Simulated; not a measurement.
InP (honeycomb monolayer), computed twice by G0W0.

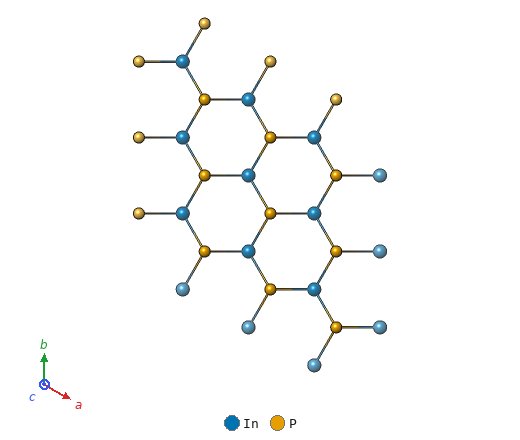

The structure (indium blue, phosphorus orange). 3×3×1 cells are drawn. Some periodic images of atoms are drawn too.

The cell holds 2 atoms: 1 In and 1 P. Its edges and angles: a = 4.172 Å, b = 4.172 Å, c = 24.200 Å, α = 90.0°, β = 90.0°, γ = 120.0°. Vacuum lies along c.

```xyz
2
Lattice="4.1723 0.0000 0.0000 -2.0861 3.6133 0.0000 0.0000 0.0000 24.2000" Properties=species:S:1:pos:R:3
In    0.0000    2.4089   11.8605
P     2.0861    1.2044   12.3395
```

The structure was relaxed with PBEsol. The runs that relaxed it are not among those shown.

The first (start PBEsol, 6×6×1 mesh, 328 empty bands, screening to 54 eV, PAW set soft_1 files; 8 threads of Arm Neoverse V1, shared host) gave, on its mesh: starting gap 1.16 eV, G0W0 gap 2.28 eV, mean of 1 + 4πα/V (set by the cell height) 2.88, 63 s.

Question: The second changes frequency model from contour deformation to plasmon pole. What does it give?

It gave: starting gap 1.16 eV, G0W0 gap 2.48 eV, mean of 1 + 4πα/V (set by the cell height) 2.88, 66 s. The G0W0 gap moves by +0.19 eV, +0.00 eV from the start and +0.19 eV from the correction. Σc changes by −0.11 eV at the valence top and +0.08 eV at the conduction bottom, and Σx − Vxc between them by +0.00 eV.

Limits: not at the basis limit; coarse mesh for a sheet; no spin-orbit coupling.

[Paths, hosts, dates, memory and timing lines, banners, echoed tables and standing remarks are left out of the program output.]

[Logs are printed without paths, hosts, clocks, repeated set-up lines and the standing remarks that a program may print on its own settings, such as how far it seeks lower states.]

[Runs of the session that timed out or met a known fault of the program may be left out.]

[Cells called generated may have been cut or substituted from an entry of the Crystallography Open Database or the Materials Project.]

[Hosts, paths, dates, database ids (printed as entryN), source tags and the programs' standing remarks are cut or masked in the printed files.]
